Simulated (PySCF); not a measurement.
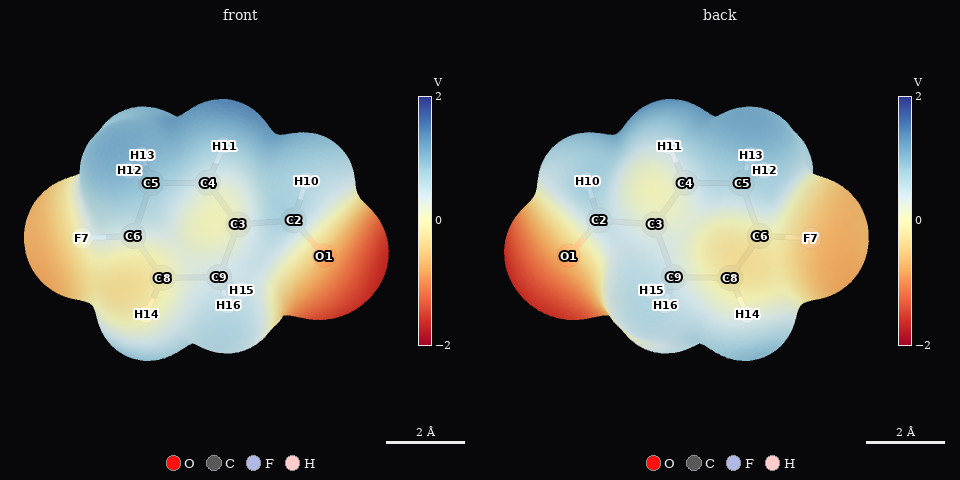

Figure. C$_{7}$H$_{7}$FO (SMILES O=CC1=CCC(F)=CC1). The molecular electrostatic potential painted on the density surface at 0.002 e/bohr³, seen from the front and from behind; red is negative and blue positive.

Geometry: GFN2-xTB.

Theory: PBE0/pcSseg-1, SCF density, gas phase, non-relativistic (PySCF).

```xyz
16

O     3.1286   -0.6307   -0.7078
C     2.0654   -1.1741   -0.5455
C     0.8111   -0.4873   -0.2211
C    -0.3159   -1.1846   -0.0558
C    -1.6337   -0.5766    0.2766
C    -1.5253    0.9073    0.4103
F    -2.7013    1.5058    0.7253
C    -0.4300    1.6253    0.2534
C     0.8854    1.0062   -0.0885
H     1.9650   -2.2744   -0.6332
H    -0.3039   -2.2617   -0.1622
H    -2.3688   -0.8255   -0.4993
H    -2.0203   -1.0040    1.2104
H    -0.4596    2.6973    0.3730
H     1.6277    1.2577    0.6774
H     1.2681    1.4282   -1.0245
```

Q: Describe the electrostatic potential map.

A: The most negative region (about −1.6 V) lies over O1, the most positive (about +1.4 V) over H11. O1 is a likely acceptor of a hydrogen bond.

Cost: the PBE0/pcSseg-1 NMR shielding run behind this (16 atoms in its input) took 68 s on one thread of Intel Xeon Platinum 8488C, with a peak memory of 0.84 GiB. The host was shared with other jobs, which can slow a run.
